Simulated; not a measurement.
## CH3BClFO (methoxychlorofluoroborane): the energy, rung by rung

CH3BClFO: 8 atoms, total charge 0, spin state singlet. SMILES: `COB(F)Cl`. Geometry: optimised at B3LYP/def2-SVP. This is one conformer, not always the lowest.

```xyz
8

C     0.6661   -0.4195    0.8075
O    -0.1212   -0.6391   -0.3486
B    -0.7908    0.2684   -1.0619
F    -1.4706   -0.1377   -2.1217
Cl   -0.8253    2.0038   -0.6699
H     1.7127   -0.6776    0.5832
H     0.3069   -1.0817    1.6098
H     0.6143    0.6263    1.1457
```

Quantity: the dissociation energy of the F4–B3 bond into doublet F and doublet CH3BClO (shapes relaxed at B3LYP/def2-SVP, no zero-point term), in eV. The values are calculated.

```json
{"level": "HF/def2-SVP", "kind": "Hartree–Fock", "program": "unnamed code", "value (eV)": "5.68", "less CCSD(T)/def2-SVP": "-1.44", "CPU time (all runs)": "1 s"}
{"level": "PBE/def2-SVP", "kind": "GGA", "program": "unnamed code", "value (eV)": "7.51", "less CCSD(T)/def2-SVP": "+0.39", "CPU time (all runs)": "2.2 s"}
{"level": "r2SCAN/def2-SVP", "kind": "meta-GGA", "program": "unnamed code", "value (eV)": "7.27", "less CCSD(T)/def2-SVP": "+0.15", "CPU time (all runs)": "3.9 s"}
{"level": "B3LYP/def2-SVP", "kind": "global hybrid", "program": "unnamed code", "value (eV)": "7.34", "less CCSD(T)/def2-SVP": "+0.22", "CPU time (all runs)": "2.7 s"}
{"level": "wB97M-V/def2-SVP", "kind": "range-separated hybrid", "program": "unnamed code", "value (eV)": "7.63", "less CCSD(T)/def2-SVP": "+0.51", "CPU time (all runs)": "9.3 s"}
{"level": "MP2/def2-SVP", "kind": "perturbation theory", "program": "unnamed code", "value (eV)": "7.41", "less CCSD(T)/def2-SVP": "+0.29", "CPU time (all runs)": "1.2 s"}
{"level": "CCSD(T)/def2-SVP", "kind": "coupled cluster or CI", "program": "unnamed code", "value (eV)": "7.12", "less CCSD(T)/def2-SVP": "0.00", "CPU time (all runs)": "10 s"}
```

Differences are taken from CCSD(T)/def2-SVP for orientation; it has basis-set and higher-order errors of its own. The values span 5.68 to 7.63 eV. Hartree–Fock misses the correlation of the electron pair that is broken and comes out low. Measured bond enthalpies also hold zero-point and thermal terms, a few tenths of an eV less. Times are those of the runs behind each value, whatever else they computed, on shared processors: orders of magnitude only.

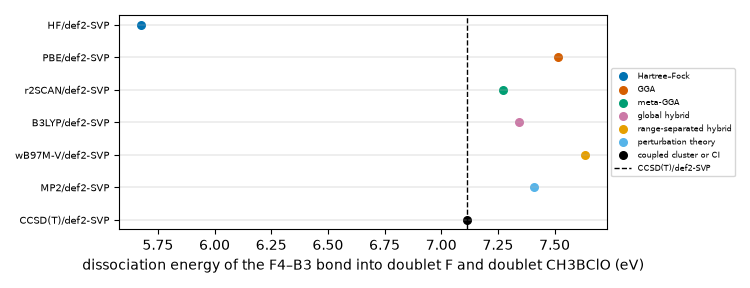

The values of the table, level by level.

Hardware for the timed runs behind this: one thread of AMD EPYC 9R45 (Zen 5). The hosts were shared with other jobs. The program was a development build.
